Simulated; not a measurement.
## Single-point calculation of BaCeO$_{3}$ (part 1 of 2)

The run: single-point calculation of BaCeO$_{3}$ (Pm-3m, 20 atoms in the cell). Method and program: DFT PBEsol+U, scalar-relativistic, plane waves, PAW, Ueff = 6.5 eV on Ce f, no spin polarisation.

The structure was built on a prototype by a generator; it need not be a known phase. It belongs to a series of runs on one base structure; here: the perfect crystal in a cell of 20 atoms. Figures and captions count atoms from 1; the log counts them from 0 in places.

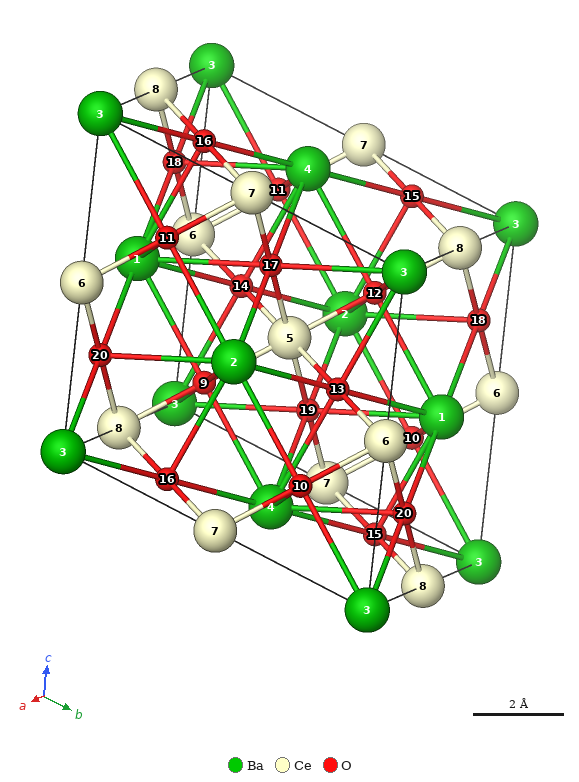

The structure (ball-and-stick view of the cell of the calculation, seen slightly off an axis; atoms are numbered from 1 in the order of the input).

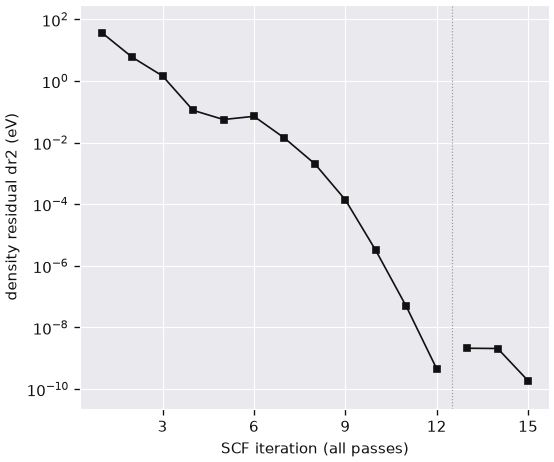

Convergence of the self-consistent field: density residual dr2 against the SCF iteration. The dotted line parts a first SCF on fewer bands from the closing SCF on all bands, which starts from the first one's density. The passes take 12 and 3 iterations.

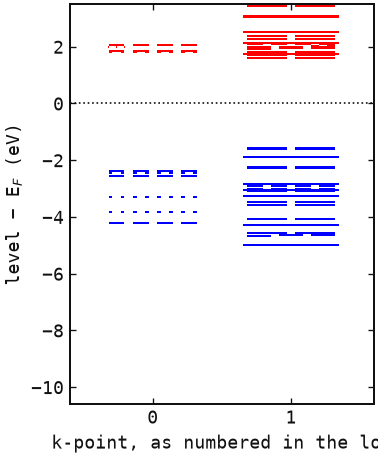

Kohn–Sham levels near the Fermi level (dotted) at the few k-points that the log prints; levels within 0.02 eV of each other stand side by side. Among these points the highest filled and lowest empty levels are 3.17 eV apart, which is the gap on the mesh.

The input that produced these results follows, with the program's output.

### Input
```yaml
crystal:
  lattice:
    - [-4.4325068022, 4.4325068022, 4.4325068022]
    - [4.4325068022, -4.4325068022, 4.4325068022]
    - [4.4325068022, 4.4325068022, -4.4325068022]
  atoms:
    - { symbol: Ba, position: [0.5, 0.0, 0.5] }
    - { symbol: Ba, position: [0.0, 0.5, 0.5] }
    - { symbol: Ba, position: [0.0, 0.0, 0.0] }
    - { symbol: Ba, position: [0.5, 0.5, 0.0] }
    - { symbol: Ce, position: [0.5, 0.5, 0.5] }
    - { symbol: Ce, position: [0.0, 0.0, 0.5] }
    - { symbol: Ce, position: [0.0, 0.5, 0.0] }
    - { symbol: Ce, position: [0.5, 0.0, 0.0] }
    - { symbol: O, position: [0.5, 0.25, 0.25] }
    - { symbol: O, position: [0.0, 0.75, 0.25] }
    - { symbol: O, position: [0.0, 0.25, 0.75] }
    - { symbol: O, position: [0.5, 0.75, 0.75] }
    - { symbol: O, position: [0.75, 0.75, 0.5] }
    - { symbol: O, position: [0.25, 0.25, 0.5] }
    - { symbol: O, position: [0.25, 0.75, 0.0] }
    - { symbol: O, position: [0.75, 0.25, 0.0] }
    - { symbol: O, position: [0.75, 0.5, 0.75] }
    - { symbol: O, position: [0.25, 0.0, 0.75] }
    - { symbol: O, position: [0.25, 0.5, 0.25] }
    - { symbol: O, position: [0.75, 0.0, 0.25] }
basis:
  ecutwfc: 420
  xc_grid: 2
kpoints:
  mp_grid: { grid: [2, 2, 2], shift: [0.5, 0.5, 0.5] }
hamiltonian:
  xc: pbesol
  hubbard: { sites: [{ species: Ce, l: f, u_eff: 6.5 }] }
scf:
  occupations: { method: gaussian, width: 0.02 }
output:
  forces: true
  stress: true
  eigenvalues: true
```

Launched with:
```bash
dft run input.yaml --threads 8 --pin off --max-ram 14336MiB --backend cpu --events-out ev --progress --plain --runs-dir out
```

### Output
```
Ba: projections on atomic orbitals take those of the free atom [Kr 4d10] 5s2 5p6 6s2, of charge +0.00 (hamiltonian.pseudopotentials.projection_atoms); the dataset's partial waves leave at most 9.7e-6 of an orbital's norm unspanned inside its sphere
Ce: projections on atomic orbitals take those of the free atom [Kr 4d10] 4f1 5s2 5p6 5d1 6s2, of charge +0.00 (hamiltonian.pseudopotentials.projection_atoms); the dataset's partial waves leave at most 1.4e-5 of an orbital's norm unspanned inside its sphere
O: projections on atomic orbitals take those of the free atom [He] 2s2 2p4, of charge +0.00 (hamiltonian.pseudopotentials.projection_atoms); the dataset's partial waves leave at most 1.9e-8 of an orbital's norm unspanned inside its sphere
band count auto-derived: 116, from the close of a first SCF at 100 (N_el = 160.0; filled up to band 80; 100 by the electrons, moments and atoms)
Engine: dft, x86_64-unknown-linux-gnu
Pseudopotentials: kind: paw
Pseudopotential: Ba, paw, valence charge 10, recommended cutoff 420 eV (normal), Ba.paw
Pseudopotential: Ce, paw, valence charge 12, recommended cutoff 420 eV (normal), Ce.paw
Pseudopotential: O, paw, valence charge 6, recommended cutoff 420 eV (normal), O.paw
Functional definition: PBEsol
  exchange = pbesol_x
  correlation = pbesol_c
Crystal: 20 atoms, lattice volume = 348.344 Å³
Basis set: ecut = 420 eV, 6819 PW (Γ), exchange–correlation on 108×108×108 points (8 copies of the dense FFT grid, shifted against one another)
Bands: 100, of which v1, the nominal top of the filled ones, is band 80 counted from 1 (79 counted from 0)
Symmetry: 192 space group operations
Space group: Pm-3m (ITA 221), of the structure as read, at distance tolerance 7.0e-5 Å
k-points: 2 of 8
Non-local potential: Ba, projectors of the file, l = 0: 3, l = 1: 2, l = 2: 2, l = 3: 2
Non-local potential: Ce, projectors of the file, l = 0: 3, l = 1: 2, l = 2: 2, l = 3: 3
Non-local potential: O, projectors of the file, l = 0: 2, l = 1: 2, l = 2: 1
PAW form: soft (Blöchl's): semilocal exchange-correlation on the pseudo side does not see the compensation charge
PAW frozen core: Ba, regenerated for the run's functional, and the local potential with it (the file was generated under x = pbe(κ = 0.804, μ = 0.2195149727645171), c = pbe(β = 0.06672455060314922))
PAW frozen core: Ce, regenerated for the run's functional, and the local potential with it (the file was generated under x = pbe(κ = 0.804, μ = 0.2195149727645171), c = pbe(β = 0.06672455060314922))
PAW frozen core: O, regenerated for the run's functional, and the local potential with it (the file was generated under x = pbe(κ = 0.804, μ = 0.2195149727645171), c = pbe(β = 0.06672455060314922))
PAW one-centre angular grid: Ba, 194 points (default); XC on 64 Gauss nodes
PAW one-centre angular grid: Ce, 590 points (default); XC on 64 Gauss nodes
PAW one-centre angular grid: O, 110 points (default); XC on 64 Gauss nodes
Initial density: superposition of atomic densities (chi_scale 0.1, normalization cell, long waves of neutral atoms under a Hubbard term (reshape's long-wave potential 0.00 eV rms, cloud 2.81 Å wide))
Initial wavefunctions: pseudopotential atomic-orbital guess
Functional: x = pbesol(κ = 0.804, μ = 0.12345679012345678), c = pbesol(β = 0.046)
SCF iter   1: F=—  HF=-56158.832615 eV  |F-HF|=—  |Δ(HF+E_count)|=         —  Δρ=1.46e-1  dr2=3.75e1  ethr=3.10e-3  ⟨swp⟩=13.0  Hψ=1288  notcnv=0  defer=1
preconditioner: auto → Resta (q_TF=auto, 2.396 Å⁻¹)  ε∞=4.3  [insulator: Δε(μ)=3.567 eV  Ē_g=13.127 eV  σ=0.020 eV  W_gap=1.00  n_scr=78 (ndim 8)  ℏωp=23.9 eV  f_vac=0.001  D(μ)=0.00/eV (n_scr^D=0)  ε∞_Penn≈4.3]
SCF iter   2: F=—  HF=-56143.944216 eV  |F-HF|=—  |Δ(HF+E_count)|=    1.49e1  Δρ=6.74e-2  dr2=5.95e0  ethr=3.10e-3  ⟨swp⟩=7.0  Hψ=584  notcnv=0  defer=37
SCF iter   3: F=—  HF=-56142.319053 eV  |F-HF|=—  |Δ(HF+E_count)|=    1.63e0  Δρ=2.11e-2  dr2=1.46e0  ethr=3.10e-3  ⟨swp⟩=7.5  Hψ=834  notcnv=0  defer=23
SCF iter   4: F=—  HF=-56142.177245 eV  |F-HF|=—  |Δ(HF+E_count)|=   1.42e-1  Δρ=7.75e-3  dr2=1.12e-1  ethr=9.10e-4  ⟨swp⟩=24.0  Hψ=1722  notcnv=0  defer=14
SCF iter   5: F=—  HF=-56142.167215 eV  |F-HF|=—  |Δ(HF+E_count)|=   1.00e-2  Δρ=4.53e-3  dr2=5.63e-2  ethr=7.03e-5  ⟨swp⟩=18.5  Hψ=954  notcnv=0  defer=15
SCF iter   6: F=—  HF=-56142.169189 eV  |F-HF|=—  |Δ(HF+E_count)|=   1.97e-3  Δρ=4.36e-3  dr2=7.15e-2  ethr=3.52e-5  ⟨swp⟩=7.0  Hψ=485  notcnv=0  defer=15
SCF iter   7: F=—  HF=-56142.159325 eV  |F-HF|=—  |Δ(HF+E_count)|=   9.86e-3  Δρ=1.97e-3  dr2=1.41e-2  ethr=3.52e-5  ⟨swp⟩=3.5  Hψ=286  notcnv=0  defer=15
SCF iter   8: F=—  HF=-56142.157236 eV  |F-HF|=—  |Δ(HF+E_count)|=   2.09e-3  Δρ=7.28e-4  dr2=2.04e-3  ethr=8.84e-6  ⟨swp⟩=3.5  Hψ=305  notcnv=0  defer=15
SCF iter   9: F=—  HF=-56142.156921 eV  |F-HF|=—  |Δ(HF+E_count)|=   3.15e-4  Δρ=1.85e-4  dr2=1.39e-4  ethr=1.27e-6  ⟨swp⟩=2.5  Hψ=312  notcnv=0  defer=15
SCF iter  10: F=—  HF=-56142.156902 eV  |F-HF|=—  |Δ(HF+E_count)|=   1.95e-5  Δρ=2.56e-5  dr2=3.16e-6  ethr=8.67e-8  ⟨swp⟩=2.0  Hψ=293  notcnv=0  defer=15
SCF iter  11: F=—  HF=-56142.156749 eV  |F-HF|=—  |Δ(HF+E_count)|=   1.53e-4  Δρ=3.59e-6  dr2=4.83e-8  ethr=6.25e-11  ⟨swp⟩=23.5  Hψ=2151  notcnv=0
SCF iter  12: F=-56142.156749 eV  HF=-56142.156749 eV  |F-HF|=5.09e-11  |Δ(HF+E_count)|=   9.94e-9  Δρ=4.19e-7  dr2=4.52e-10  ethr=3.02e-11  ⟨swp⟩=2.5  Hψ=622  notcnv=0
SCF 1, on 100 bands, converged in 12 iterations: F = -56142.156749 eV; the run's SCF on all bands comes behind
  greatest PAW one-centre occupation: 0.995 electrons in one spin orbital (limit 2), on the Ce atom at site 7 (counted from 0), in its partial waves of l = 0
The result of the SCF on 100 bands, without a stress, told ahead of the SCF on all bands, whose result is the run's:
SCF converged after 12 iterations
Free energy (F): -56142.156749 eV
Harris-Foulkes:  -56142.156749 eV  (|F-HF|=5.09e-11)
Internal energy: -56142.156749 eV  (E = F + TS)
E sigma→0 (E₀):  -56142.156749 eV
Fermi energy:    10.665675 eV
--- Per-component energies (eV) ---
  E_band       = -162.974788
  E_kinetic    = 4361.160916
  E_local      = -6987.683476  (includes V_loc(G=0)·N_el)
  E_nonlocal   = 498.266291
  E_hartree    = 2534.730301
  E_xc         = -2484.588696
  E_vxc        = -2723.555305  (∫ρ·V_xc dr)
  E_hubbard    = 8.346914  (on-site DFT+U / exact-exchange correction)
  E_vhub       = 7.634065  (the Hubbard potential's part of the band-sum identity)
  E_paw        = -43885.503419  (= ΣΔE_a)
  E_vpaw       = -388.286298  (= ΣTr[D̂ρ^β])
  E_aug_tail   = 0.028713  (compensation charges beyond the density's cutoff)
  E_ewald      = -10188.848662
  E_core_change = 1.934370  (= ΣΔE_core)
  E_smearing   = -0.000000  (= −TS)
  E_closure    = -0.000000  (closes the sum)
  Σ components = -56142.156749   (vs F -56142.156749, Δ=0.00e0)
--- Forces (eV/Å), atoms counted from 1 ---
  atom   1  Ba     0.00000000    -0.00000000     0.00000000
  atom   2  Ba     0.00000000     0.00000000     0.00000000
  atom   3  Ba     0.00000000    -0.00000000     0.00000000
  atom   4  Ba     0.00000000    -0.00000000     0.00000000
  atom   5  Ce     0.00000000    -0.00000000     0.00000000
  atom   6  Ce     0.00000000    -0.00000000    -0.00000000
  atom   7  Ce     0.00000000    -0.00000000    -0.00000000
  atom   8  Ce     0.00000000    -0.00000000     0.00000000
  atom   9  O      0.00000000     0.00000000    -0.00000000
  atom  10  O      0.00000000     0.00000000     0.00000000
  atom  11  O      0.00000000    -0.00000000     0.00000000
  atom  12  O      0.00000000    -0.00000000     0.00000000
  atom  13  O      0.00000000    -0.00000000     0.00000000
  atom  14  O     -0.00000000     0.00000000     0.00000000
  atom  15  O     -0.00000000    -0.00000000     0.00000000
  atom  16  O      0.00000000    -0.00000000    -0.00000000
  atom  17  O      0.00000000    -0.00000000     0.00000000
  atom  18  O     -0.00000000     0.00000000    -0.00000000
  atom  19  O      0.00000000    -0.00000000    -0.00000000
  atom  20  O     -0.00000000    -0.00000000    -0.00000000
  max |Σ_I F_I| component: 1.10e-25 eV/Å
--- Band table (eV) ---
```

The PBEsol+U single point behind this (20 atoms in its input) took 2.7 s of wall time on 8 threads of Intel Xeon 6975P-C (Granite Rapids), with a peak memory of 0.89 GiB. The host was shared with other jobs. The program was a development build.
